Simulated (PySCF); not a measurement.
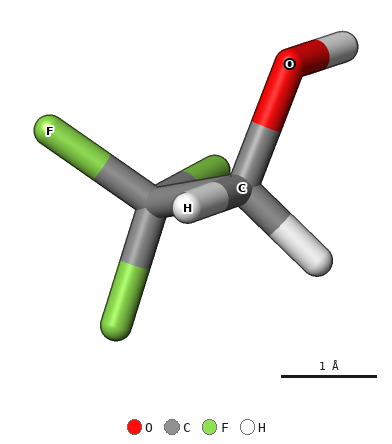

Figure 1. The input geometry (stick view, seen at a tilt).

Run report: C2H3F3O, frequency calculation

The run: frequency calculation of C2H3F3O. Method and program: B3LYP/pcSseg-1 displacements along normal modes, gas phase (PySCF 2.14.0).

The input sets isotopic masses.

### Input file
```
{"job": {"xc": "B3LYP", "basis": "pcSseg-1", "grid": 2, "temperatures": [298.15, 300], "kind": "vib", "mass_numbers": [16, 12, 12, 19, 19, 19, 1, 1, 1]}, "charge": 0, "multiplicity": 1}
O      1.545373     0.041488     0.507754
C      0.469713    -0.503662    -0.213466
C     -0.839355     0.207828     0.087806
F     -1.213401     0.086817     1.371527
F     -1.834895    -0.280141    -0.681639
F     -0.731133     1.534506    -0.176148
H      1.678342     0.955778     0.215809
H      0.615209    -0.470418    -1.303153
H      0.364392    -1.548222     0.090792
```

The first line tells a small driver script what to run in PySCF; the rest is the geometry in Å.

Launched with:
```bash
OMP_NUM_THREADS=1 python <driver script> task.json out
```

### Log
```
mode    cm-1    km/mol   phi_rrr   E(+)/cm-1  E(-)/cm-1
  1    112.08     4.38      -4.5      21.51      24.20
  2    221.59     5.07     -22.1      39.40      40.92
  3    323.64    54.09      14.5      72.16      72.19
  4    392.59    70.68      -8.3      78.50      79.15
  5    417.43    19.81      16.2      76.80      75.47
  6    525.44     1.11      -8.9      94.42      94.89
  7    537.82    11.49     -32.3      95.68      98.04
  8    657.77    30.82     -24.3     117.49     119.33
  9    824.20    20.50    -125.2     143.96     152.91
 10    945.29    60.36     -21.4     170.05     171.36
 11   1106.11   116.66     278.4     209.67     189.59
 12   1146.83    95.01     117.3     210.79     202.56
 13   1175.22   307.48    -303.5     201.19     222.97
 14   1264.69   111.19       5.8     227.92     227.67
 15   1290.90   175.27      46.1     234.20     230.71
 16   1384.43    38.56     -83.5     246.23     252.96
 17   1437.88    17.87     -67.0     256.46     261.72
 18   1486.14     2.86     -89.9     264.45     270.85
 19   3015.99    30.64   -1780.7     483.84     611.73
 20   3115.90     7.98   -1730.5     503.75     627.89
 21   3761.24    50.54    2607.5     778.90     592.39
```

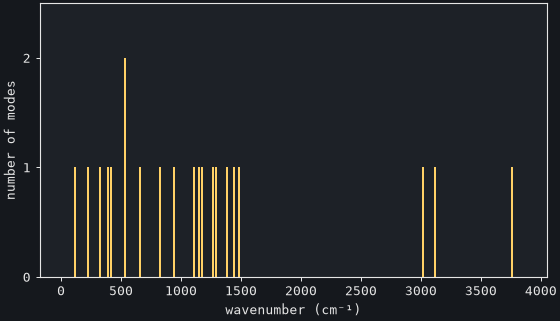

Figure 2. Harmonic vibrational wavenumbers from the force constants; neighbouring modes closer than 17 cm⁻¹ are counted in one stick. 21 modes from 112 to 3761 cm⁻¹, none imaginary.

### Summary

| quantity | value |
| --- | --- |
| outcome | converged |
| wavenumbers, lowest and highest | 112 and 3761 cm⁻¹ |
| hardware | 1 CPU thread, shared host |
| wall time | 3.7 min |
| peak memory | 0.56 GiB |

Hardware used: one thread of AMD EPYC 9R45. The machine was shared with other jobs.
